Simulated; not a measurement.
**Gaps and forces of random alloy of the monolayer 2H MoS2-MoSe2 line, x = 0.12 (75 atoms) up the ladder of functionals**

What does exact exchange change in random alloy of the monolayer 2H MoS2-MoSe2 line, x = 0.12 (75 atoms)?

Method: Kohn-Sham DFT, PBE, PAW (set soft_2), plane waves.

## Step 1: The starting structure

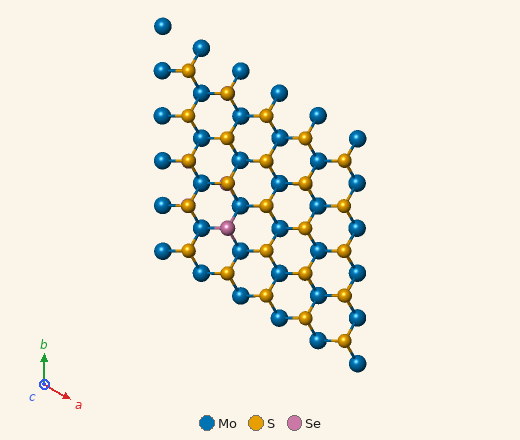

The cell as given, from above (molybdenum blue, sulfur orange, selenium pink). Bonds to atoms that aren't drawn are left out. Some periodic images of atoms are drawn too.

The cell holds 75 atoms: 25 Mo, 44 S and 6 Se. Cell: a = 15.988 Å, b = 15.987 Å, c = 18.500 Å, α = 90.0°, β = 90.0°, γ = 120.0°. It derives from MoS2 (monolayer 2H MoS2-MoSe2) and MoSe2, repeated 5×5×1. Monolayer 2H MoS2-MoSe2: 75 atoms, 6 of 50 S sites given to Se at random, cell and internal coordinates interpolated linearly between the end members (Vegard's rule); not relaxed, displaced by a Gaussian of 0.02 Å. Lattice constants are starting values near those of PBE. Vacuum lies along c.

What the set-up can't give: The host structure and its lattice constant were typed by rule, without a check against the phase diagram. The Brillouin zone is sampled at Γ only, in a cell whose shortest periodic width is 14 Å.

## Step 2: Plane-wave single point

This run is the reference for what follows, at a cutoff of 420 eV.

File input.yaml:

```yaml
crystal:
  lattice:
    - [15.9875, 0.0, 0.0]
    - [-7.99375, 13.84558, 0.0]
    - [0.0, 0.0, 18.5]
  atoms:
    - { symbol: Mo, position: [0.00159, 0.99912, 0.49943] }
    - { symbol: S, position: [0.13262, 0.06792, 0.58282] }
    - { symbol: S, position: [0.13497, 0.06557, 0.41504] }
    - { symbol: Mo, position: [0.00074, 0.20211, 0.49777] }
    - { symbol: S, position: [0.13265, 0.26611, 0.58653] }
    - { symbol: Se, position: [0.13183, 0.26642, 0.41375] }
    - { symbol: Mo, position: [0.00047, 0.40084, 0.49881] }
    - { symbol: S, position: [0.13542, 0.46797, 0.58585] }
    - { symbol: Se, position: [0.13397, 0.46568, 0.41456] }
    - { symbol: Mo, position: [0.99864, 0.59961, 0.50057] }
    - { symbol: S, position: [0.13218, 0.66609, 0.58456] }
    - { symbol: S, position: [0.13179, 0.6657, 0.41468] }
    - { symbol: Mo, position: [0.99877, 0.80034, 0.50179] }
    - { symbol: S, position: [0.13412, 0.86639, 0.58434] }
    - { symbol: S, position: [0.13362, 0.86911, 0.41475] }
    - { symbol: Mo, position: [0.19934, 0.00028, 0.50227] }
    - { symbol: S, position: [0.33393, 0.06756, 0.58563] }
    - { symbol: S, position: [0.33207, 0.06502, 0.41432] }
    - { symbol: Mo, position: [0.20016, 0.20085, 0.50091] }
    - { symbol: Se, position: [0.3347, 0.26708, 0.58626] }
    - { symbol: Se, position: [0.33329, 0.26848, 0.41525] }
    - { symbol: Mo, position: [0.19998, 0.40071, 0.49992] }
    - { symbol: S, position: [0.33585, 0.46886, 0.58767] }
    - { symbol: Se, position: [0.33054, 0.46458, 0.41415] }
    - { symbol: Mo, position: [0.20083, 0.60127, 0.50034] }
    - { symbol: S, position: [0.33058, 0.66622, 0.5862] }
    - { symbol: S, position: [0.33417, 0.66777, 0.41446] }
    - { symbol: Mo, position: [0.19988, 0.80027, 0.50044] }
    - { symbol: S, position: [0.33367, 0.86684, 0.58458] }
    - { symbol: Se, position: [0.33389, 0.86684, 0.41592] }
    - { symbol: Mo, position: [0.40163, 0.00027, 0.49959] }
    - { symbol: S, position: [0.53284, 0.06728, 0.58539] }
    - { symbol: S, position: [0.53293, 0.06673, 0.41403] }
    - { symbol: Mo, position: [0.40055, 0.19935, 0.50132] }
    - { symbol: S, position: [0.53427, 0.26752, 0.58412] }
    - { symbol: S, position: [0.53408, 0.26774, 0.41366] }
    - { symbol: Mo, position: [0.39969, 0.40005, 0.49852] }
    - { symbol: S, position: [0.53434, 0.46789, 0.58437] }
    - { symbol: S, position: [0.53282, 0.46477, 0.41465] }
    - { symbol: Mo, position: [0.39879, 0.60162, 0.50044] }
    - { symbol: S, position: [0.53274, 0.66555, 0.58668] }
    - { symbol: S, position: [0.53445, 0.66398, 0.41603] }
    - { symbol: Mo, position: [0.40228, 0.80049, 0.4987] }
    - { symbol: S, position: [0.53428, 0.86641, 0.58465] }
    - { symbol: S, position: [0.53219, 0.86746, 0.41555] }
    - { symbol: Mo, position: [0.5996, 0.00075, 0.49876] }
    - { symbol: S, position: [0.73437, 0.06673, 0.5851] }
    - { symbol: S, position: [0.73383, 0.06792, 0.41551] }
    - { symbol: Mo, position: [0.60076, 0.2002, 0.50008] }
    - { symbol: S, position: [0.73427, 0.267, 0.58604] }
    - { symbol: S, position: [0.73119, 0.26315, 0.41582] }
    - { symbol: Mo, position: [0.60305, 0.40064, 0.49989] }
    - { symbol: S, position: [0.73308, 0.46649, 0.58532] }
    - { symbol: S, position: [0.73156, 0.46592, 0.41362] }
    - { symbol: Mo, position: [0.6001, 0.59957, 0.50054] }
    - { symbol: S, position: [0.73383, 0.66809, 0.58553] }
    - { symbol: S, position: [0.7347, 0.66393, 0.414] }
    - { symbol: Mo, position: [0.60295, 0.80365, 0.49973] }
    - { symbol: S, position: [0.73322, 0.86634, 0.58674] }
    - { symbol: S, position: [0.73347, 0.86765, 0.41435] }
    - { symbol: Mo, position: [0.79863, 0.00045, 0.50054] }
    - { symbol: S, position: [0.93487, 0.06651, 0.58464] }
    - { symbol: S, position: [0.93421, 0.06701, 0.415] }
    - { symbol: Mo, position: [0.80075, 0.20168, 0.5004] }
    - { symbol: S, position: [0.93652, 0.26827, 0.58602] }
    - { symbol: S, position: [0.93173, 0.26754, 0.41515] }
    - { symbol: Mo, position: [0.80177, 0.40151, 0.49957] }
    - { symbol: S, position: [0.93396, 0.46585, 0.58742] }
    - { symbol: S, position: [0.9304, 0.46412, 0.41291] }
    - { symbol: Mo, position: [0.79808, 0.59838, 0.50211] }
    - { symbol: S, position: [0.93196, 0.66473, 0.58651] }
    - { symbol: S, position: [0.93171, 0.66488, 0.41564] }
    - { symbol: Mo, position: [0.80047, 0.79937, 0.50152] }
    - { symbol: S, position: [0.93466, 0.869, 0.58585] }
    - { symbol: S, position: [0.93536, 0.86682, 0.41338] }
kpoints:
  mp_grid: { grid: [1, 1, 1] }
hamiltonian:
  xc: pbe
scf:
  occupations: { method: fixed }
output:
  forces: true
  populations: true
  dos:
    method: { smearing: { sigma: 0.08 } }
    de: 0.1
    projected: { site_lists: { Mo: [Mo], S: [S], Se: [Se] } }
  eigenvalues: true
  write_density: true
  write_potential: true
  volumetric_format: npy
```

Started as:

```console
$ dft run input.yaml --threads 8 --pin off --max-ram 15872MiB --backend cpu --events-out ev --progress --plain --runs-dir out
```

Numbers of over 12 decimals in the logs are rounded to 6 here.

What it wrote:

```text
Engine: dft, aarch64-unknown-linux-gnu
Pseudopotentials: kind: paw
Pseudopotential: Mo, paw, valence charge 14, recommended cutoff 420 eV (normal), Mo.paw
Pseudopotential: S, paw, valence charge 6, recommended cutoff 420 eV (normal), S.paw
Pseudopotential: Se, paw, valence charge 16, recommended cutoff 420 eV (normal), Se.paw
[... 5 lines on functional and potentials left out ...]
Crystal: 75 atoms, lattice volume = 4095.090 Å³
Basis set: ecut = 420 eV, 80065 PW (Γ), exchange–correlation on 216×216×250 points (8 copies of the dense FFT grid, shifted against one another)
Bands: 430, of which v1, the nominal top of the filled ones, is band 355 counted from 1 (354 counted from 0)
Symmetry: 1 space group operations
Space group: P1 (ITA 1), of the structure as read, at distance tolerance 1.6e-4 Å
k-points: 1
[... 7 lines on functional and potentials left out ...]
Initial density: superposition of atomic densities (neutral atoms: chi_scale 0, normalization atom), corrected by the library's trained network
Initial wavefunctions: pseudopotential atomic-orbital guess
Functional: x = pbe(κ = 0.804, μ = 0.219515), c = pbe(β = 0.066725)
SCF iter   1: F=—  HF=-196468.370043 eV  |F-HF|=—  |Δ(HF+E_count)|=         —  Δρ=3.10e-3  dr2=1.44e-1  ethr=1.77e-3  ⟨swp⟩=6.0  Hψ=1595  notcnv=0  defer=57
preconditioner: auto → Resta (q_TF=auto, 2.037 Å⁻¹)  ε∞=3.6  [insulator: Δε(μ)=1.928 eV  Ē_g=7.582 eV  n_scr=562 (ndim 8)  ℏωp=12.3 eV  f_vac=0.639  ε∞_Penn≈3.6  vacuum switching on, ρ_ref=4.2e-3 e/Å³]
SCF iter   2: F=—  HF=-196468.509478 eV  |F-HF|=—  |Δ(HF+E_count)|=   1.39e-1  Δρ=1.78e-3  dr2=5.95e-2  ethr=2.02e-5  ⟨swp⟩=3.0  Hψ=1024  notcnv=0  defer=73
SCF iter   3: F=—  HF=-196468.574142 eV  |F-HF|=—  |Δ(HF+E_count)|=   6.47e-2  Δρ=1.10e-3  dr2=9.94e-2  ethr=8.38e-6  ⟨swp⟩=4.0  Hψ=560  notcnv=0  defer=73
SCF iter   4: F=—  HF=-196468.580581 eV  |F-HF|=—  |Δ(HF+E_count)|=   6.44e-3  Δρ=3.73e-4  dr2=1.96e-2  ethr=8.38e-6  ⟨swp⟩=4.0  Hψ=560  notcnv=0  defer=73
SCF iter   5: F=—  HF=-196468.579095 eV  |F-HF|=—  |Δ(HF+E_count)|=   1.49e-3  Δρ=7.58e-5  dr2=3.48e-4  ethr=2.77e-6  ⟨swp⟩=2.0  Hψ=493  notcnv=0  defer=73
SCF iter   6: F=—  HF=-196468.579189 eV  |F-HF|=—  |Δ(HF+E_count)|=   9.37e-5  Δρ=4.22e-5  dr2=1.57e-4  ethr=4.91e-8  ⟨swp⟩=3.0  Hψ=610  notcnv=0  defer=72
SCF iter   7: F=—  HF=-196468.579228 eV  |F-HF|=—  |Δ(HF+E_count)|=   3.91e-5  Δρ=3.52e-5  dr2=1.59e-4  ethr=2.21e-8  ⟨swp⟩=2.0  Hψ=554  notcnv=0  defer=69
SCF iter   8: F=—  HF=-196468.579236 eV  |F-HF|=—  |Δ(HF+E_count)|=   8.36e-6  Δρ=1.41e-5  dr2=1.99e-5  ethr=2.21e-8  ⟨swp⟩=2.0  Hψ=539  notcnv=0  defer=53
SCF iter   9: F=—  HF=-196468.580274 eV  |F-HF|=—  |Δ(HF+E_count)|=   1.04e-3  Δρ=6.41e-6  dr2=2.76e-6  ethr=2.80e-9  ⟨swp⟩=2.0  Hψ=537  notcnv=0  defer=51
SCF iter  10: F=—  HF=-196468.580274 eV  |F-HF|=—  |Δ(HF+E_count)|=   4.33e-7  Δρ=5.19e-6  dr2=2.89e-6  ethr=3.89e-10  ⟨swp⟩=2.0  Hψ=554  notcnv=0  defer=51
SCF iter  11: F=—  HF=-196468.580274 eV  |F-HF|=—  |Δ(HF+E_count)|=   1.84e-7  Δρ=2.04e-6  dr2=3.22e-7  ethr=3.89e-10  ⟨swp⟩=2.0  Hψ=540  notcnv=0  defer=51
SCF iter  12: F=-196468.580275 eV  HF=-196468.580275 eV  |F-HF|=2.83e-7  |Δ(HF+E_count)|=   3.57e-7  Δρ=1.04e-6  dr2=4.38e-8  ethr=1.41e-11  ⟨swp⟩=19.0  Hψ=3732  notcnv=0
SCF 1 converged in 12 iterations: F = -196468.580275 eV  dr2 = 4.38e-8
  greatest PAW one-centre occupation: 1.000 electrons in one spin orbital (limit 2), on the Se atom at site 8 (counted from 0), in its partial waves of l = 2
SCF converged after 12 iterations
Free energy (F): -196468.580275 eV
Harris-Foulkes:  -196468.580275 eV  (|F-HF|=2.83e-7)
Internal energy: -196468.580275 eV  (E = F + TS)
E sigma→0 (E₀):  -196468.580275 eV
Fermi energy:    -0.481446 eV
--- Per-component energies (eV) ---
  E_band       = -13673.422337
  E_kinetic    = 16440.599563
  E_local      = -426338.263042  (includes V_loc(G=0)·N_el)
  E_nonlocal   = 1234.076729
  E_hartree    = 203825.045766
  E_xc         = -9493.377269
  E_vxc        = -10172.803852  (∫ρ·V_xc dr)
  E_paw        = -117902.313074  (= ΣΔE_a)
  E_vpaw       = -2487.049605  (= ΣTr[D̂ρ^β])
  E_aug_tail   = -0.002457  (compensation charges beyond the density's cutoff)
  E_ewald      = 135765.653510
  E_smearing   = -0.000000  (= −TS)
  E_closure    = -0.000000  (closes the sum)
  Σ components = -196468.580275   (vs F -196468.580275, Δ=0.00e0)
--- Forces (eV/Å), atoms counted from 1 ---
  atom   1  Mo    -0.66142092     0.16985387    -0.28960291
  atom   2  S      0.11315030    -0.16558470     0.64548027
  atom   3  S     -0.13057635     0.19369455     0.27257151
  atom   4  Mo    -0.86627906    -1.04908534     2.05394343
  atom   5  S     -0.14069992     0.16455801    -0.63190308
  atom   6  Se     0.43309902     0.13938901    -2.43945669
  atom   7  Mo    -0.93354901    -0.39622397     1.62856634
  atom   8  S     -0.31914221    -0.03482404    -0.52478164
  atom   9  Se    -0.31241501     0.53985782    -2.54750151
  atom  10  Mo     0.21433732    -0.43924022    -0.18881831
  atom  11  S      0.01201544     0.07468574    -0.13300367
  atom  12  S     -0.03790585     0.16083734     0.41024358
  atom  13  Mo     0.44252754    -0.26831388    -0.68486683
  atom  14  S     -0.22965971     0.00716930     0.25757474
[...]
atom  74  S     -0.03847232    -0.23799987    -0.17221585
  atom  75  S     -0.27537072    -0.21196715     0.77801565
  max |Σ_I F_I| component: 7.23e-5 eV/Å
--- Band table (eV) ---
  k-point 0: bands = ["-61.3410", "-61.3327", "-61.3320", "-61.3289", [... 414 levels ...], "2.7234", "2.7878", "2.7920", "2.8124", "2.8201", "2.8523", "2.8655", "2.9893", "3.0500", "3.0576", "3.0875", "3.1257"]
--- Löwdin populations: 75 sites ---
  site symbol       q [e]
     0     Mo     13.6540
     1      S      6.0527
     2      S      6.0896
[...]
74      S      6.0837
  spilling = 0.006929 (of n_electrons = 710.000000)
```

The job ended after 36 s (8 threads of Arm Neoverse V2, shared host; peak memory 5 GiB; 4.6 min of CPU time).

In the SCF lines HF is the Harris–Foulkes energy and dr2 the Hartree energy of the density residual, in eV; the loop may stop once dr2 is under the threshold and the program's other checks hold. Hψ counts applications of the Hamiltonian.

Read from the output:

```yaml
free_energy: -196468.5803 eV
free_energy_per_atom: -2619.5811 eV/atom
scf_cycles: 12
r_m_s_force_component: 0.6992 eV/Å
longest_force: 3.382 eV/Å
fermi_energy: -0.4814 eV
spacing_of_highest_filled_and_lowest_empty_level: 1.93 eV
potential_in_mid_vacuum_over_the_fermi_level: 5.906 eV
potential_4p5_a_over_the_upper_face: 5.93 eV
potential_4p5_a_under_the_lower_face: 5.882 eV
spilling_of_the_projection: 0.006929
```

The r.m.s. force component of 0.70 eV/Å sets the scale for the differences below.

## Step 3: Functional HSE06

HSE06 mixes in a quarter of exact exchange at short range, which counters self-interaction, at a higher cost.

This step: Kohn-Sham DFT, HSE06, PAW (set soft_2), plane waves.

input.yaml, as its differences from that of step 2:

```diff
@@ -10,3 +10,3 @@
 hamiltonian:
-  xc: pbe
+  xc: hse06
 scf:
@@ -21,4 +21 @@
   eigenvalues: true
-  write_density: true
-  write_potential: true
-  volumetric_format: npy
```

What it wrote:

```text
[...]
davidson cushion auto → on  (no smearing: the cushion is to keep the highest requested band from converging to the state above it; pin scf.eigensolver.cushion to override)
Crystal: 75 atoms, lattice volume = 4095.090 Å³
Basis set: ecut = 420 eV, 80065 PW (Γ), exchange–correlation on 216×216×250 points (8 copies of the dense FFT grid, shifted against one another)
Bands: 430, of which v1, the nominal top of the filled ones, is band 355 counted from 1 (354 counted from 0)
Symmetry: 1 space group operations
[...]
k-points: 1
[...]
SCF iter   1: F=—  HF=-196468.306091 eV  |F-HF|=—  |Δ(HF+E_count)|=         —  Δρ=3.21e-3  dr2=1.64e-1  ethr=1.77e-3  ⟨swp⟩=10.0  Hψ=1888  notcnv=0
[...]
SCF iter   7: F=—  HF=-196468.557038 eV  |F-HF|=—  |Δ(HF+E_count)|=   5.51e-4  Δρ=1.32e-4  dr2=8.00e-4  ethr=1.89e-7  ⟨swp⟩=3.0  Hψ=1023  notcnv=0
SCF iter   8: F=-196468.557028 eV  HF=-196468.557132 eV  |F-HF|=1.04e-4  |Δ(HF+E_count)|=   9.35e-5  Δρ=8.04e-5  dr2=2.64e-4  ethr=1.13e-7  ⟨swp⟩=3.0  Hψ=989  notcnv=0
SCF 1 stopped early in 8 iterations: F = -196468.557028 eV  dr2 = 2.64e-4
[...]
Exchange kernel: α = 0.2500, screened, ω = 0.2079 Å⁻¹, Wigner–Seitz truncation, v(0) = 1034.6947 eV·Å³, q-mesh 1×1×1, nearest image of the exchange supercell L = 15.99 Å, pair-density grid 72×72×80, without the augmentation charges, whose exchange is taken in its separable form (sized by the pseudopotential files, 96×96×125 at the most)
Frozen-core exchange: fock
SCF iter   1: F=—  HF=-196549.653178 eV  |F-HF|=—  |Δ(HF+E_count)|=         —  Δρ=6.69e-3  dr2=3.80e0  ethr=3.71e-7  ⟨swp⟩=8.0  Hψ=2431  notcnv=0
[...]
SCF iter  10: F=—  HF=-196549.092894 eV  |F-HF|=—  |Δ(HF+E_count)|=   7.05e-4  Δρ=8.73e-5  dr2=8.00e-4  ethr=2.11e-8  ⟨swp⟩=4.0  Hψ=1286  notcnv=0
SCF iter  11: F=-196549.092756 eV  HF=-196549.092795 eV  |F-HF|=3.85e-5  |Δ(HF+E_count)|=   9.88e-5  Δρ=3.13e-5  dr2=6.92e-5  ethr=2.11e-8  ⟨swp⟩=4.0  Hψ=1169  notcnv=0
SCF 2 stopped early in 11 iterations: F = -196549.092756 eV  dr2 = 6.92e-5
  Residual-converged pass: ⟨swp⟩=4.0  Hψ=1452  notcnv=0  max |occ|·‖R‖ = 5.8e-6 eV (tolerance 6.7e-6 eV)  dr2=6.95e-5  dr2_onsite=1.94e-6  max |Δocc| = 0.0e0
hybrid outer 1: dexx = +2.728e-1 eV, tail = 3.92e-4 eV
[...]
Frozen-core exchange: fock
SCF iter   1: F=—  HF=-196549.093435 eV  |F-HF|=—  |Δ(HF+E_count)|=         —  Δρ=2.81e-5  dr2=4.30e-5  ethr=2.76e-7  ⟨swp⟩=3.0  Hψ=957  notcnv=0
[...]
SCF iter   9: F=—  HF=-196549.093439 eV  |F-HF|=—  |Δ(HF+E_count)|=   2.25e-8  Δρ=5.23e-7  dr2=3.80e-8  ethr=2.38e-11  ⟨swp⟩=3.0  Hψ=1017  notcnv=0
SCF iter  10: F=-196549.093439 eV  HF=-196549.093439 eV  |F-HF|=2.27e-9  |Δ(HF+E_count)|=   3.14e-9  Δρ=3.56e-7  dr2=7.28e-9  ethr=1.38e-11 (applied; sched 4.41e-12)  ⟨swp⟩=2.0  Hψ=946  notcnv=0
SCF 3 converged in 10 iterations: F = -196549.093439 eV  dr2 = 7.28e-9
[...]
hybrid outer 2: dexx = +7.815e-6 eV, tail = 9.91e-8 eV, Δε = 2.20e-3 eV (about 4.68e-5 eV left of the loop's levels), ΔF = 9.29e-3 eV/Å (tail 9.27e-4)
hybrid SCF converged: 2 outer / 21 inner (+8 warm-up), last move |dexx| = 7.82e-6 eV, tail = 9.91e-8 eV
Stability not checked: this state was not tested for a lower state beside it, because the functional holds exact exchange (a hybrid, or Hartree-Fock), whose exchange loop this test does not read (fock_operator; see scf.lower_state_search)
Free energy (F): -196549.093440 eV
Frozen-core exchange: fock
[...]
Internal energy: -196549.093440 eV  (E = F + TS)
E sigma→0 (E₀):  -196549.093440 eV
Fermi energy:    -0.947511 eV
[...]
Σ components = -196549.093440   (vs F -196549.093440, Δ=5.82e-11)
--- Forces (eV/Å), atoms counted from 1 ---
  atom   1  Mo    -0.67726319     0.18529081    -0.28192794
  atom   2  S      0.12875018    -0.19452938     0.15180135
  atom   3  S     -0.14171972     0.19167403     0.81325174
  atom   4  Mo    -0.85702017    -1.06682461     2.12788554
[...]
atom  75  S     -0.27717132    -0.21261066     1.34855203
  max |Σ_I F_I| component: 1.12e-4 eV/Å
--- Band table (eV) ---
[...]
--- Löwdin populations: 75 sites ---
  site symbol       q [e]
     0     Mo     13.5976
     1      S      6.0707
     2      S      6.1087
[...]
74      S      6.1026
  spilling = 0.007563 (of n_electrons = 710.000000)
```

The job ended after 9.6 min (8 threads; peak memory 12 GiB; 74 min of CPU time).

Forces differ from the reference by 254 meV/Å r.m.s., 36 % of their size; the gap by +0.61 eV. It took 9.6 min and 29 cycles; the reference's time can't be set against it, since the two runs asked for unlike analyses.

Read from the output:

```
free energy                                      : -196549.0934 eV
free energy per atom                             : -2620.6546 eV/atom
SCF cycles                                       : 29
r.m.s. force component                           : 0.7568 eV/Å
longest force                                    : 3.406 eV/Å
Fermi energy                                     : -0.9475 eV
gap (highest filled to lowest empty level) : 2.544 eV
spilling of the projection                       : 0.007563
```

Length of the force by element:

| element | coordination | atoms | mean length of the force (eV/Å) | spread | least | most |
| --- | --- | --- | --- | --- | --- | --- |
| Mo | all | 25 | 1.31 | 0.756 | 0.350 | 3.41 |
| S | all | 44 | 0.965 | 0.306 | 0.278 | 1.53 |
| Se | all | 6 | 2.08 | 0.205 | 1.74 | 2.36 |

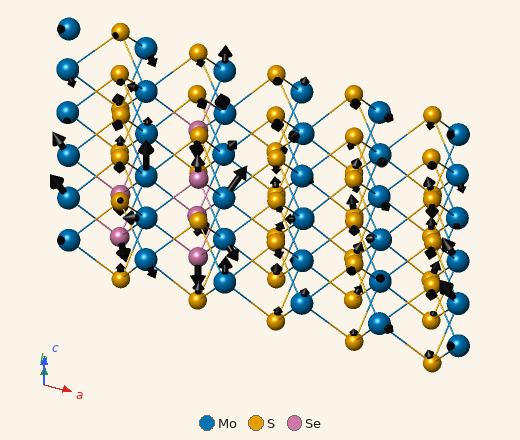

Forces as arrows; the longest in the cell is 3.41 eV/Å. Bonds to atoms that aren't drawn are left out. Some periodic images of atoms are drawn too.

Löwdin charges by element (they lack the spilled electrons, 0.072 e an atom on average):

| element | coordination | atoms | mean charge (e) | spread | least | most |
| --- | --- | --- | --- | --- | --- | --- |
| Mo | all | 25 | 0.379 | 0.0364 | 0.291 | 0.412 |
| S | all | 44 | -0.100 | 0.013 | -0.128 | -0.0707 |
| Se | all | 6 | 0.0515 | 0.0131 | 0.0345 | 0.0732 |

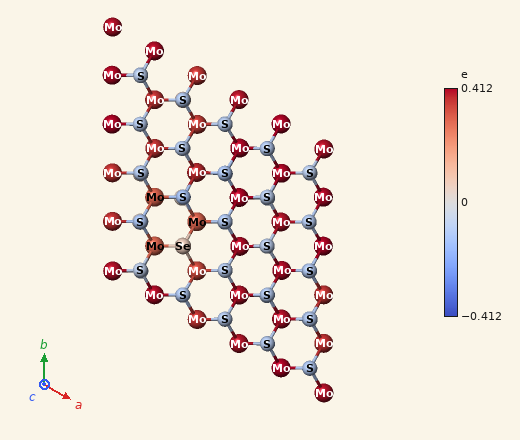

Atoms coloured by Löwdin charge. Bonds to atoms that aren't drawn are left out. Some periodic images of atoms are drawn too.

Charge against the make-up of the first shell:

| Se neighbours of Mo | atoms | mean charge (e) |
| --- | --- | --- |
| 0 | 14 | 0.405 |
| 1 | 7 | 0.369 |
| 2 | 1 | 0.338 |
| 3 | 3 | 0.296 |

Density of states as counts of states in windows of 1 eV (from the Fermi level), total and the larger projections:

| from (eV) | to (eV) | total | S p | Mo d | Se p |
| --- | --- | --- | --- | --- | --- |
| -10 | -7 | 0.0 | 0.0 | 0.0 | 0.0 |
| -7 | -6 | 13.9 | 6.8 | 3.8 | 1.7 |
| -6 | -5 | 55.3 | 30.7 | 16.7 | 4.1 |
| -5 | -4 | 55.4 | 30.6 | 15.1 | 3.6 |
| -4 | -3 | 64.5 | 36.5 | 20.4 | 4.3 |
| -3 | -2 | 66.7 | 37.9 | 22.1 | 4.0 |
| -2 | -1 | 46.1 | 32.6 | 7.1 | 4.7 |
| -1 | 0 | 47.3 | 10.9 | 32.3 | 1.9 |
| 0 | 1 | 0.9 | 0.3 | 0.5 | 0.0 |
| 1 | 2 | 0.0 | 0.0 | 0.0 | 0.0 |
| 2 | 3 | 47.4 | 12.6 | 31.1 | 1.3 |
| 3 | 4 | 78.9 | 23.3 | 46.4 | 3.2 |

The curve was stored every 0.100 eV, coarse against its broadening of 0.08 eV, so these counts are rough.

With fixed occupations the program's Fermi level is the highest filled level; weight inside the gap is the broadening of levels at its edges.

Between -26 and -10 eV lie 100 more states.

The stored curve holds about 450 of the 710 electrons; the rest, give or take the few that broadening carries across the Fermi level, lie in deeper levels below its range.

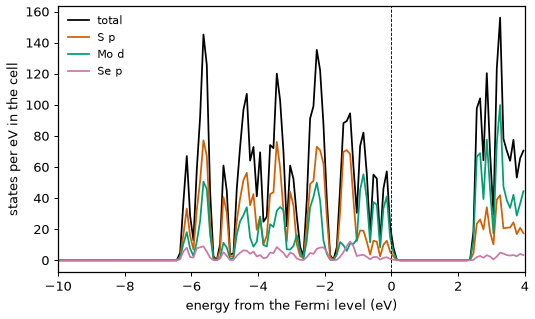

Total and projected density of states, with the broadening of the input.

The levels nearest the highest filled one (over half full), pooled over k-points and spins:

| level less the highest filled one (eV) | occupation |
| --- | --- |
| -0.215 | 2 |
| -0.185 | 2 |
| -0.161 | 2 |
| -0.152 | 2 |
| -0.118 | 2 |
| 0 | 2 |
| 2.54 | 0 |
| 2.55 | 0 |
| 2.57 | 0 |
| 2.58 | 0 |
| 2.59 | 0 |
| 2.61 | 0 |

[end of part 1 of 2]

[Logs are printed without paths, hosts, clocks, repeated set-up lines and the standing remarks that a program may print on its own settings, such as how far it seeks lower states.]

[Hosts, paths, dates, database ids (printed as entryN), source tags and the programs' standing remarks are cut or masked in the printed files.]
